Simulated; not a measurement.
# A vibronic line shape

A model of a colour centre with displaced harmonic modes; the modes are chosen for illustration and stand for no material. The left panel shows six vibrations and how strongly an electronic transition excites each, the right one the spectrum that follows at 0 K. The transition without any vibration lies at 0.641 eV (dashed).

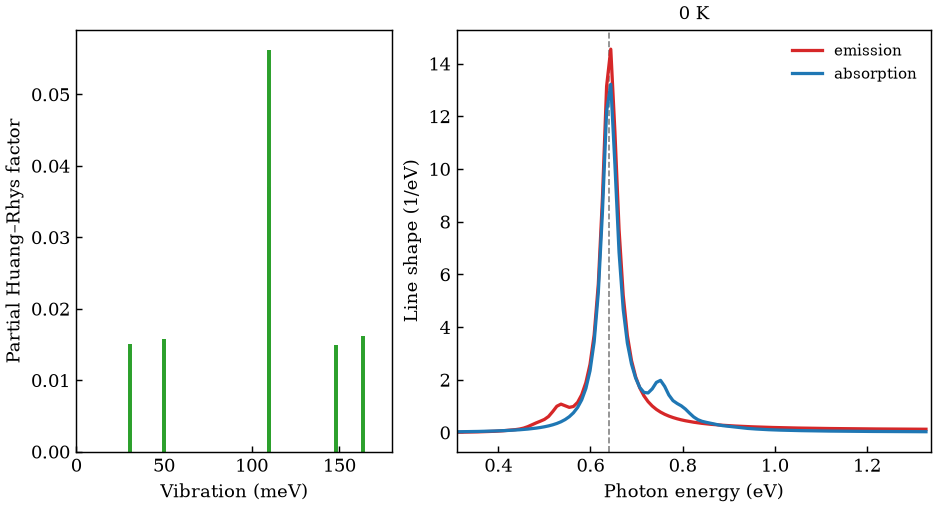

The Huang–Rhys factors add up to 0.16, the mean number of quanta that the transition leaves behind at low temperature. The mode at 109.7 meV carries the largest part of the relaxation energy, which is 0.02 eV in all. At absolute zero the zero-phonon line has a share exp(−0.16) = 0.86 of the line shape, before the factor of the photon energy that emission and absorption add; the rest makes the sideband.

Unless a measurement is named, the values are calculated.

Run time: 0.54 s on 1 thread of Arm Neoverse N1, shared host (sum-sidebands (post-processing)).
